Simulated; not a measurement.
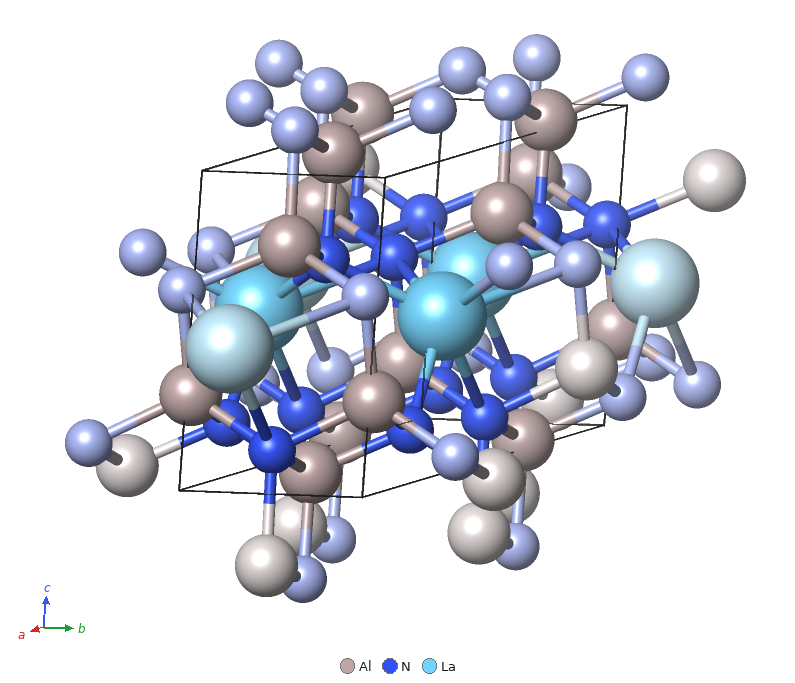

Ball-and-stick representation of a periodic structure, projected slightly off an axis. The conventional unit cell is outlined; an atom on or near a face, edge or corner is repeated at each equivalent position. Every bond is drawn to its end, so some atoms lie outside the box, in fainter colours.

LaAl3N4, space group Cm (No. 8), a = 12.230 Å, b = 3.297 Å, c = 5.456 Å, α = 90.00°, β = 102.24°, γ = 90.00°. Provenance: a structure type filled with these elements by a generator (whether the compound takes this form wasn't checked). Earlier steps of the study may have refined or changed the cell and positions. It went into a calculation with the program.

This one geometry was computed with an electronic-structure code (DFT, plane waves, PAW) at five levels of theory: PBE0, r2SCAN, PBE, HSE06 and PBE with spin-orbit coupling. It was relaxed beforehand with r2SCAN.

Question: Which level gives the highest pressure at this volume, and what does that say about its equilibrium volume?

Answer: Highest: PBE (2.9 GPa) and PBE with spin-orbit coupling (2.9 GPa), which points to the largest equilibrium volume. Lowest, with the smallest volume: PBE0 (-0.8 GPa) and HSE06 (-0.7 GPa). Levels within 0.5 GPa of each other can't be told apart.

Question: How does the band gap change with the level of theory?

Answer: PBE with spin-orbit coupling: a gap of 1.99 eV, indirect; PBE: a gap of 2.03 eV, indirect; r2SCAN: a gap of 2.42 eV, indirect; HSE06: a gap of 3.24 eV, indirect; PBE0: a gap of 3.95 eV, indirect.

Question: Collect the results in a table.

Answer:
| level | cutoff (eV) | k-mesh of the run's cell | gap (eV) | pressure (GPa) |
| --- | --- | --- | --- | --- |
| PBE0 | 420 | 4×4×4 | 3.95 | -0.8 |
| r2SCAN | 500 | 8×8×6 | 2.42 | 0.0 |
| PBE | 420 | 8×8×6 | 2.03 | 2.9 |
| HSE06 | 420 | 4×4×4 | 3.24 | -0.7 |
| PBE with spin-orbit coupling | 420 | 8×8×6 | 1.99 | 2.9 |

Gaps are taken on the k-mesh, the band path or extra points of each run.

Timing: 5 timed runs behind this (inputs of 8 atoms) took 16 s to 2.7 min of wall time each (median 88 s), on 4 threads of Arm Neoverse V2. For example: PBE band structure, 16 s; r2SCAN single point, 26 s; HSE06 single point, 2.5 min; PBE0 single point, 2.7 min. Launch command: `dft run input.yaml --threads 4 --pin off --max-ram 6451MiB --backend cpu --events-out ev --progress --plain --runs-dir out`. The times give a sense of scale, and aren't a controlled comparison. The hosts were shared with other jobs. The program was a development build.
